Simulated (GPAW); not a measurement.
Core level calculation, with input and output: C2H4Si

The run: core level calculation of C2H4Si, SMILES C#C[SiH3]. Method and program: DELTA-SCF (PBE)/real-space grid, RKS, scalar-relativistic datasets (GPAW 26.7.0).

The geometry comes from this level: PBE0-D4/def2-TZVP. Figures and captions count atoms from 1; the log counts them from 0 in places.

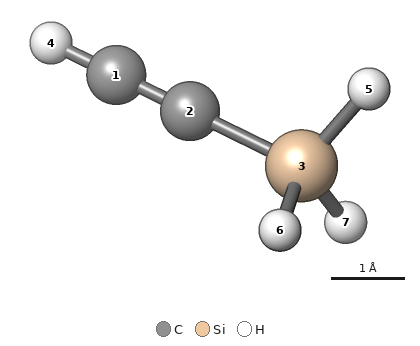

Fig. 1: The structure as given in the input (ball-and-stick view, seen at a tilt; atoms are numbered from 1 in the order of the input). Bond lengths as drawn: C–C 1.21 Å, C–H 1.07 Å, C–Si 1.82 Å and H–Si 1.48 Å.

Input (calc.py):
```python
from ase import Atoms
from gpaw import GPAW, setup_paths
from gpaw.atom.configurations import parameters
from gpaw.atom.generator import Generator

# Structure
atoms = Atoms(['C', 'C', 'Si', 'H', 'H', 'H', 'H'],
    positions=[[ -0.580700,  -1.871400,   0.172200],
               [ -0.218500,  -0.726500,   0.062400],
               [  0.329800,   1.004300,  -0.103800],
               [ -0.901000,  -2.883500,   0.269300],
               [ -0.094500,   1.528300,  -1.425000],
               [ -0.281700,   1.818100,   0.974900],
               [  1.807900,   1.062900,   0.004400]])
atoms.center(vacuum=4.5)

# Calculator
calc = GPAW(mode='fd',
            h=0.22,
            xc='PBE',
            maxiter=120,
            poissonsolver={'name': 'fast'},
            symmetry='off',
            txt='-')
atoms.calc = calc
e0 = atoms.get_potential_energy() + calc.get_reference_energy()

# Dataset with a full core hole
Generator('C', xcname='PBE', scalarrel=True, corehole=(1, 0, 1.0), nofiles=True, txt=None).run(name='ch1s', **parameters['C'])
setup_paths.insert(0, '.')
calc = GPAW(mode='fd',
            h=0.22,
            xc='PBE',
            maxiter=120,
            poissonsolver={'name': 'fast'},
            symmetry='off',
            setups={0: 'ch1s'},
            spinpol=True,
            txt='-')
atoms.calc = calc
e1 = atoms.get_potential_energy() + calc.get_reference_energy()
be = e1 - e0
print(f'C 1s binding energy     {be:.2f} eV')
```

Machine: 1 thread of Arm Neoverse V2, 24 GiB of memory available, shared host.

Launch command:
```bash
OMP_NUM_THREADS=1 python calc.py
```

What the program printed:
```
__  _  _
 | _ |_)|_||  |
 |__||  | ||/\| - 26.7.0

units:  Angstrom and eV
cores:  1
OpenMP: False

Versions:
  Python: 3.12.14
  ASE:    3.29.0
  Numpy:  2.5.5
  Scipy:  1.18.1
  Libxc:  7.0.0

        _gpaw.cpython-312-aarch64-linux-gnu.so

Input parameters:
  mode=FD(),
  h=0.22,
  maxiter=120,
  poissonsolver=PoissonSolver(name='fast'),
  symmetry=Symmetry(point_group=False, time_reversal=False),
  xc=XC(name='PBE')

Diagonalizing LCAO Hamiltonian
Converting LCAO to fd mode
         .----------------------------.
        /|                            |
       / |                            |
      /  |                            |
     /   |                            |
    /    |                            |
   /     |                            |
  /      |                            |
 *       |         H                  |
 |       |                            |
 |       |          Si  H             |
 |       |      C CH                  |
 |       |     H                      |
 |       |                            |
 |       .----------------------------.
 |      /                            /
 |     /                            /
 |    /                            /
 |   /                            /
 |  /                            /
 | /                            /
 |/                            /
 *----------------------------*

Atoms  # Å, Bohr magnetons
|   | symbol |        x |        y |        z |    initial magnetic moments |
|---|--------|----------|----------|----------|-----------------------------|
| 0 |      C | 4.820300 | 5.512100 | 6.097200 | ( 0.0000,  0.0000,  0.0000) |
| 1 |      C | 5.182500 | 6.657000 | 5.987400 | ( 0.0000,  0.0000,  0.0000) |
| 2 |     Si | 5.730800 | 8.387800 | 5.821200 | ( 0.0000,  0.0000,  0.0000) |
| 3 |      H | 4.500000 | 4.500000 | 6.194300 | ( 0.0000,  0.0000,  0.0000) |
| 4 |      H | 5.306500 | 8.911800 | 4.500000 | ( 0.0000,  0.0000,  0.0000) |
| 5 |      H | 5.119300 | 9.201600 | 6.899900 | ( 0.0000,  0.0000,  0.0000) |
| 6 |      H | 7.208900 | 8.446400 | 5.929400 | ( 0.0000,  0.0000,  0.0000) |

Unit cell  # Å
| periodic |         x |         y |         z |   lengths |    angles |
|----------|-----------|-----------|-----------|-----------|-----------|
|       no | 11.708900 |  0.000000 |  0.000000 | 11.708900 | 90.000000 |
|       no |  0.000000 | 13.701600 |  0.000000 | 13.701600 | 90.000000 |
|       no |  0.000000 |  0.000000 | 11.399900 | 11.399900 | 90.000000 |

Number of symmetries: 1
Symmetry operations  # r_c * U_cc + t_c -> r_c
|   | kind |            matrix            |
|---|------|------------------------------|
| 0 |  E   |  1, 0, 0,  0, 1, 0,  0, 0, 1 |

BZ-sampling:
  Number of BZ points: 1
  Number of IBZ points: 1

  Monkhorst-Pack size: [1, 1, 1]
  Monkhorst-Pack shift: [0, 0, 0]

K-points  # in reciprocal-cell coordinates
|   |                                coordinates |     weight |
|---|--------------------------------------------|------------|
| 0 | (  0.00000000,   0.00000000,   0.00000000) | 1.00000000 |

Uniform wave function grid shape: (np.int64(51), np.int64(63), np.int64(51))
Spin-components: 1 (collinear spins)
Bands:           14
Projectors:      27
Spin-degeneracy: 2
Datatype:        float64

  Storage: CPU
  Wave functions: 18_352_656 bytes (18_352_656 per core)

Parallelization:
  kpt:    1
  domain: 1
  band:   1

Density:
  Valence electrons: 16.0
  Components: 1
  Grid points: [52 64 52]
  Charge: 0.0  # |e|

Potential:
  Grid points: [52 64 52]

species:
  C:
    name:    Carbon
    Z:       6.0
    valence: 4
    core:    2
    charge:  0.0  # [|e|]
    file:    C.PBE.gz
    compensation charges:
      type: gauss
      rc: 0.20  # [Å]
      lmax: 2
    cutoffs:
      filter: 1.14  # [Å]
      core: 1.14  # [Å]
    projectors
    | kind |    occ | energy [eV] | rcut [Å] |
    |------|--------|-------------|----------|
    |   2s |  2.000 |     -13.751 |    0.635 |
    |   2p |  2.000 |      -5.284 |    0.635 |
    |    s |        |      13.461 |    0.635 |
    |    p |        |      21.927 |    0.635 |
    |    d |        |       0.000 |    0.635 |

    Using partial waves for C as LCAO basis

  Si:
    name:    Silicon
    Z:       14.0
    valence: 4
    core:    10
    charge:  0.0  # [|e|]
    file:    Si.PBE.gz
    compensation charges:
      type: gauss
      rc: 0.33  # [Å]
      lmax: 2
    cutoffs:
      filter: 1.86  # [Å]
      core: 2.06  # [Å]
    projectors
    | kind |    occ | energy [eV] | rcut [Å] |
    |------|--------|-------------|----------|
    |   3s |  2.000 |     -10.812 |    1.058 |
    |   3p |  2.000 |      -4.081 |    1.058 |
    |    s |        |      16.399 |    1.058 |
    |    p |        |      23.130 |    1.058 |
    |    d |        |       0.000 |    1.058 |

    Using partial waves for Si as LCAO basis

  H:
    name:    Hydrogen
    Z:       1.0
    valence: 1
    core:    0
    charge:  0.0  # [|e|]
    file:    H.PBE.gz
    compensation charges:
      type: gauss
      rc: 0.15  # [Å]
      lmax: 2
    cutoffs:
      filter: 0.85  # [Å]
      core: 0.53  # [Å]
    projectors
    | kind |    occ | energy [eV] | rcut [Å] |
    |------|--------|-------------|----------|
    |   1s |  1.000 |      -6.494 |    0.476 |
    |    s |        |      20.717 |    0.476 |
    |    p |        |       0.000 |    0.476 |

    Using partial waves for H as LCAO basis

Reference energy: -9991.561130  # eV

eigensolver:
  PPCG
  Converge bands: occupied
  niter=2

density mixing:
  MSR1-Mixer
  Pratt-step length: 0.05
  Maximum mixing coefficient: 0.75
  Old densities: 10
  SVD Regularization: 0.005
  Good broyden scale: 1.0
  Trust region scale: 1.0
  Backstep threshold: 4.0
  History deletion threshold: 6.0
  Fourier metric: weight=20.0, sigma=0.015

occupation numbers:
  # Zero width

FastPoissonSolver using
    Stencil: 6*3+1=19 point O(h^6) finite-difference Laplacian
    FFT axes: []
    FST axes: [np.int64(0), np.int64(2), np.int64(1)]

xc functional:
  name: PBE with 2 nearest neighbor stencil
interpolation: tri-quintic # 5. degree polynomial

Initialization done in: 1.027 s

convergence criteria:
- Maximum [total energy] change in last 3 cyles: 0.0005 eV / valence electron
- Maximum integral of absolute [dens]ity change: 0.0001 electrons / valence electron
- Maximum integral of absolute [eigenst]ate change: 4e-08 eV^2 / valence electron
maximum number of iterations: 120

SCF iterations
|iter     |     time |      energy | eigst |  dens |
|---------|----------|-------------|-------|-------|
|iter:   1| 00:00:01 |  -38.746639 | +1.16 |       |
|iter:   2| 00:00:02 |  -38.275032 | +0.03 | -0.56 |
|iter:   3| 00:00:03 |  -35.005166 | +0.40 | -0.59 |
|iter:   4| 00:00:03 |  -35.029677 | -0.34 | -1.27 |
|iter:   5| 00:00:04 |  -35.041527 | -1.24 | -1.62 |
|iter:   6| 00:00:05 |  -35.034708 | -1.70 | -1.81 |
|iter:   7| 00:00:06 |  -35.035224c| -2.75 | -2.35 |
|iter:   8| 00:00:06 |  -35.035253c| -3.71 | -3.03 |
|iter:   9| 00:00:07 |  -35.035257c| -4.49 | -3.61 |
|iter:  10| 00:00:08 |  -35.035257c| -5.21 | -4.03c|
|iter:  11| 00:00:08 |  -35.035257c| -5.91 | -4.57c|
|iter:  12| 00:00:09 |  -35.035257c| -6.58 | -5.12c|
|iter:  13| 00:00:10 |  -35.035257c| -7.26 | -5.50c|
|iter:  14| 00:00:10 |  -35.035257c| -7.63c| -5.84c|

Converged in 14 steps
SCF loop duration: 9.793 s (0.699 s/step)
Energy contributions relative to reference atoms: (reference = -9991.561130)

Energy contributions:
  Kinetic:          39.492364
  Coulomb:         -42.944915
  Zero:              0.302471
  External:          0.000000
  Xc:              -31.885178
  Entropy:           0.000000
  Spinorbit:         0.000000
  ----------------------------
  Free energy:     -35.035257
  Extrapolated:    -35.035257

dipole moment: (-0.023817, -0.076213, 0.007252)  # |e|*Ang

Fermi level: -4.144
Eigenvalues  # (at kpt = [0.000, 0.000, 0.000])
| band index |      eig [eV] | occ [0-2] |
|------------|---------------|-----------|
|          0 |       -18.625 |     2.000 |
|          1 |       -14.458 |     2.000 |
|          2 |       -12.989 |     2.000 |
|          3 |        -9.842 |     2.000 |
|          4 |        -8.860 |     2.000 |
|          5 |        -8.859 |     2.000 |
|          6 |        -7.142 |     2.000 |
|          7 |        -7.142 |     2.000 |
|          8 |        -1.146 |     0.000 |
|          9 |        -1.145 |     0.000 |
|         10 |        -0.368 |     0.000 |
|         11 |        -0.081 |     0.000 |
|         12 |         0.568 |     0.000 |
|         13 |         0.629 |     0.000 |

Gap: 5.996 eV
Transition (v -> c):
  (s=0, k=0, n=7, [0.00, 0.00, 0.00]) -> (s=0, k=0, n=8, [0.00, 0.00, 0.00])
No difference between direct/indirect transitions
vacuum-level: 0.000  # V
  __  _  _
 | _ |_)|_||  |
 |__||  | ||/\| - 26.7.0

units:  Angstrom and eV
cores:  1
OpenMP: False

Versions:
  Python: 3.12.14
  ASE:    3.29.0
  Numpy:  2.5.5
  Scipy:  1.18.1
  Libxc:  7.0.0

        _gpaw.cpython-312-aarch64-linux-gnu.so

Input parameters:
  mode=FD(),
  h=0.22,
  maxiter=120,
  poissonsolver=PoissonSolver(name='fast'),
  setups={0: 'ch1s'},
  spinpol=True,
  symmetry=Symmetry(point_group=False, time_reversal=False),
  xc=XC(name='PBE')

timing:  # [seconds]
  Total: 10.989  # ━━━━━━━━━━━━━━━━━━━━━━━━━━━━━━━━━━━━━━━━━━━━━━━━━━━━━━━━━━
  Init:   1.026  # ━━━━━╸
  SCF:    9.793  # ━━━━━━━━━━━━━━━━━━━━━━━━━━━━━━━━━━━━━━━━━━━━━━━━━━━╸

Max RSS: 485.797  # MiB

Diagonalizing LCAO Hamiltonian
Converting LCAO to fd mode
         .----------------------------.
        /|                            |
       / |                            |
      /  |                            |
     /   |                            |
    /    |                            |
   /     |                            |
  /      |                            |
 *       |         H                  |
 |       |                            |
 |       |          Si  H             |
 |       |      C CH                  |
 |       |     H                      |
 |       |                            |
 |       .----------------------------.
 |      /                            /
 |     /                            /
 |    /                            /
 |   /                            /
 |  /                            /
 | /                            /
 |/                            /
 *----------------------------*

Atoms  # Å, Bohr magnetons
|   | symbol |        x |        y |        z |    initial magnetic moments |
|---|--------|----------|----------|----------|-----------------------------|
| 0 |      C | 4.820300 | 5.512100 | 6.097200 | ( 0.0000,  0.0000,  0.0000) |
| 1 |      C | 5.182500 | 6.657000 | 5.987400 | ( 0.0000,  0.0000,  0.0000) |
| 2 |     Si | 5.730800 | 8.387800 | 5.821200 | ( 0.0000,  0.0000,  0.0000) |
| 3 |      H | 4.500000 | 4.500000 | 6.194300 | ( 0.0000,  0.0000,  0.0000) |
| 4 |      H | 5.306500 | 8.911800 | 4.500000 | ( 0.0000,  0.0000,  0.0000) |
| 5 |      H | 5.119300 | 9.201600 | 6.899900 | ( 0.0000,  0.0000,  0.0000) |
| 6 |      H | 7.208900 | 8.446400 | 5.929400 | ( 0.0000,  0.0000,  0.0000) |

Unit cell  # Å
| periodic |         x |         y |         z |   lengths |    angles |
|----------|-----------|-----------|-----------|-----------|-----------|
|       no | 11.708900 |  0.000000 |  0.000000 | 11.708900 | 90.000000 |
|       no |  0.000000 | 13.701600 |  0.000000 | 13.701600 | 90.000000 |
|       no |  0.000000 |  0.000000 | 11.399900 | 11.399900 | 90.000000 |

Number of symmetries: 1
Symmetry operations  # r_c * U_cc + t_c -> r_c
|   | kind |            matrix            |
|---|------|------------------------------|
| 0 |  E   |  1, 0, 0,  0, 1, 0,  0, 0, 1 |

BZ-sampling:
  Number of BZ points: 1
  Number of IBZ points: 1

  Monkhorst-Pack size: [1, 1, 1]
  Monkhorst-Pack shift: [0, 0, 0]

K-points  # in reciprocal-cell coordinates
|   |                                coordinates |     weight |
|---|--------------------------------------------|------------|
| 0 | (  0.00000000,   0.00000000,   0.00000000) | 1.00000000 |

Uniform wave function grid shape: (np.int64(51), np.int64(63), np.int64(51))
Spin-components: 2 (collinear spins)
Bands:           14
Projectors:      27
Spin-degeneracy: 1
Datatype:        float64

  Storage: CPU
  Wave functions: 36_705_312 bytes (36_705_312 per core)

Parallelization:
  kpt:    1
  domain: 1
  band:   1

Density:
  Valence electrons: 17.0
  Components: 2
  Grid points: [52 64 52]
  Charge: 1.0  # |e|

Potential:
  Grid points: [52 64 52]

species:
  C:  # (1.0 core hole)
    name:    Carbon
    Z:       6.0
    valence: 4
    core:    1.0
    charge:  1.0  # [|e|]
    file:    C.ch1s.PBE
    compensation charges:
      type: gauss
      rc: 0.20  # [Å]
      lmax: 2
    cutoffs:
      filter: 1.14  # [Å]
      core: 1.01  # [Å]
    projectors
    | kind |    occ | energy [eV] | rcut [Å] |
    |------|--------|-------------|----------|
    |   2s |  2.000 |     -29.911 |    0.635 |
    |   2p |  2.000 |     -21.336 |    0.635 |
    |    s |        |      -2.700 |    0.635 |
    |    p |        |       5.875 |    0.635 |
    |    d |        |       0.000 |    0.635 |

    Using partial waves for C as LCAO basis

  C:
    name:    Carbon
    Z:       6.0
    valence: 4
    core:    2
    charge:  0.0  # [|e|]
    file:    C.PBE.gz
    compensation charges:
      type: gauss
      rc: 0.20  # [Å]
      lmax: 2
    cutoffs:
      filter: 1.14  # [Å]
      core: 1.14  # [Å]
    projectors
    | kind |    occ | energy [eV] | rcut [Å] |
    |------|--------|-------------|----------|
    |   2s |  2.000 |     -13.751 |    0.635 |
    |   2p |  2.000 |      -5.284 |    0.635 |
    |    s |        |      13.461 |    0.635 |
    |    p |        |      21.927 |    0.635 |
    |    d |        |       0.000 |    0.635 |

    Using partial waves for C as LCAO basis

  Si:
    name:    Silicon
    Z:       14.0
    valence: 4
    core:    10
    charge:  0.0  # [|e|]
    file:    Si.PBE.gz
    compensation charges:
      type: gauss
      rc: 0.33  # [Å]
      lmax: 2
    cutoffs:
      filter: 1.86  # [Å]
      core: 2.06  # [Å]
    projectors
    | kind |    occ | energy [eV] | rcut [Å] |
    |------|--------|-------------|----------|
    |   3s |  2.000 |     -10.812 |    1.058 |
    |   3p |  2.000 |      -4.081 |    1.058 |
    |    s |        |      16.399 |    1.058 |
    |    p |        |      23.130 |    1.058 |
    |    d |        |       0.000 |    1.058 |

    Using partial waves for Si as LCAO basis

  H:
    name:    Hydrogen
    Z:       1.0
    valence: 1
    core:    0
    charge:  0.0  # [|e|]
    file:    H.PBE.gz
    compensation charges:
      type: gauss
      rc: 0.15  # [Å]
      lmax: 2
    cutoffs:
      filter: 0.85  # [Å]
      core: 0.53  # [Å]
    projectors
    | kind |    occ | energy [eV] | rcut [Å] |
    |------|--------|-------------|----------|
    |   1s |  1.000 |      -6.494 |    0.476 |
    |    s |        |      20.717 |    0.476 |
    |    p |        |       0.000 |    0.476 |

    Using partial waves for H as LCAO basis

Reference energy: -9687.189249  # eV

eigensolver:
  PPCG
  Converge bands: occupied
  niter=2

density mixing:
  MSR1-Mixer
  Pratt-step length: 0.05
  Maximum mixing coefficient: 0.75
  Old densities: 10
  SVD Regularization: 0.005
  Good broyden scale: 1.0
  Trust region scale: 1.0
  Backstep threshold: 4.0
  History deletion threshold: 6.0
  Fourier metric: weight=20.0, sigma=0.015

occupation numbers:
  # Zero width

FastPoissonSolver using
    Stencil: 6*3+1=19 point O(h^6) finite-difference Laplacian
    FFT axes: []
    FST axes: [np.int64(0), np.int64(2), np.int64(1)]

xc functional:
  name: PBE with 2 nearest neighbor stencil
interpolation: tri-quintic # 5. degree polynomial

Initialization done in: 1.400 s

convergence criteria:
- Maximum [total energy] change in last 3 cyles: 0.0005 eV / valence electron
- Maximum integral of absolute [dens]ity change: 0.0001 electrons / valence electron
- Maximum integral of absolute [eigenst]ate change: 4e-08 eV^2 / valence electron
maximum number of iterations: 120

SCF iterations
|iter     |     time |      energy | eigst |  dens |  magmom |
|---------|----------|-------------|-------|-------|---------|
|iter:   1| 00:00:13 |  -57.371924 | +1.08 |       |  +0.0000|
|iter:   2| 00:00:14 |  -55.474323 | +0.03 | -0.48 |  -0.0000|
|iter:   3| 00:00:15 |  -49.939501 | +0.37 | -0.51 |  +0.0000|
|iter:   4| 00:00:17 |  -49.703779 | -0.13 | -0.93 |  +0.0000|
|iter:   5| 00:00:18 |  -49.537188 | -0.78 | -1.13 |  +0.0000|
|iter:   6| 00:00:20 |  -49.542742 | -1.62 | -1.64 |  -0.0000|
|iter:   7| 00:00:21 |  -49.546079 | -2.33 | -1.97 |  -0.0000|
|iter:   8| 00:00:22 |  -49.547384c| -2.72 | -2.37 |  +0.0000|
|iter:   9| 00:00:24 |  -49.547757c| -3.20 | -2.73 |  -0.0000|
|iter:  10| 00:00:25 |  -49.547819c| -3.71 | -3.04 |  -0.0000|
|iter:  11| 00:00:27 |  -49.547822c| -4.60 | -3.71 |  -0.0000|
|iter:  12| 00:00:28 |  -49.547823c| -5.27 | -4.10c|  -0.0000|
|iter:  13| 00:00:30 |  -49.547823c| -5.86 | -4.50c|  -0.0000|
|iter:  14| 00:00:31 |  -49.547823c| -6.70 | -4.80c|  -0.0000|
|iter:  15| 00:00:32 |  -49.547823c| -7.21 | -5.22c|  +0.0000|
|iter:  16| 00:00:33 |  -49.547823c| -7.72c| -5.68c|  +0.0000|

Converged in 16 steps
SCF loop duration: 21.423 s (1.339 s/step)
Energy contributions relative to reference atoms: (reference = -9687.189249)

Energy contributions:
  Kinetic:          40.211133
  Coulomb:         -49.876066
  Zero:              0.527322
  External:          0.000000
  Xc:              -40.410212
  Entropy:           0.000000
  Spinorbit:         0.000000
  ----------------------------
  Free energy:     -49.547823
  Extrapolated:    -49.547823

dipole moment: (5.198228, 6.734993, 5.983910)  # |e|*Ang

Total magnetic moment: (0.000000, 0.000000, 0.000000)

Local magnetic moments
|        x |        y |         z |
|----------|----------|-----------|
| 0.000000 | 0.000000 | -0.202846 |  # C    0
| 0.000000 | 0.000000 |  0.086223 |  # C    1
| 0.000000 | 0.000000 | -0.000344 |  # Si   2
| 0.000000 | 0.000000 |  0.015651 |  # H    3
| 0.000000 | 0.000000 |  0.003276 |  # H    4
| 0.000000 | 0.000000 |  0.003259 |  # H    5
| 0.000000 | 0.000000 |  0.003208 |  # H    6

Fermi level: -11.746
Eigenvalues  # (at kpt = [0.000, 0.000, 0.000])
| band index |      eig [eV] | occ [0-1] |      eig [eV] | occ [0-1] |
|------------|---------------|-----------|---------------|-----------|
|          0 |       -28.614 |     1.000 |       -29.351 |     1.000 |
|          1 |       -22.585 |     1.000 |       -23.151 |     1.000 |
|          2 |       -20.834 |     1.000 |       -20.923 |     1.000 |
|          3 |       -16.679 |     1.000 |       -17.076 |     1.000 |
|          4 |       -16.498 |     1.000 |       -17.068 |     1.000 |
|          5 |       -16.494 |     1.000 |       -16.655 |     1.000 |
|          6 |       -14.084 |     1.000 |       -14.139 |     1.000 |
|          7 |       -14.074 |     1.000 |       -14.130 |     1.000 |
|          8 |        -9.129 |     0.000 |        -9.418 |     0.000 |
|          9 |        -9.127 |     0.000 |        -9.416 |     0.000 |
|         10 |        -5.464 |     0.000 |        -5.523 |     0.000 |
|         11 |        -4.957 |     0.000 |        -5.105 |     0.000 |
|         12 |        -4.467 |     0.000 |        -4.526 |     0.000 |
|         13 |        -4.356 |     0.000 |        -4.333 |     0.000 |

Gap: 4.656 eV
Transition (v -> c):
  (s=0, k=0, n=7, [0.00, 0.00, 0.00]) -> (s=1, k=0, n=8, [0.00, 0.00, 0.00])
No difference between direct/indirect transitions
vacuum-level: 0.000  # V
C 1s binding energy     289.86 eV
```

Key numbers:

- outcome: converged
- wall time: 34 s
- peak memory: 0.65 GiB

Remarks:

On so coarse a grid the energy depends on the position of the molecule, which gives spurious forces.
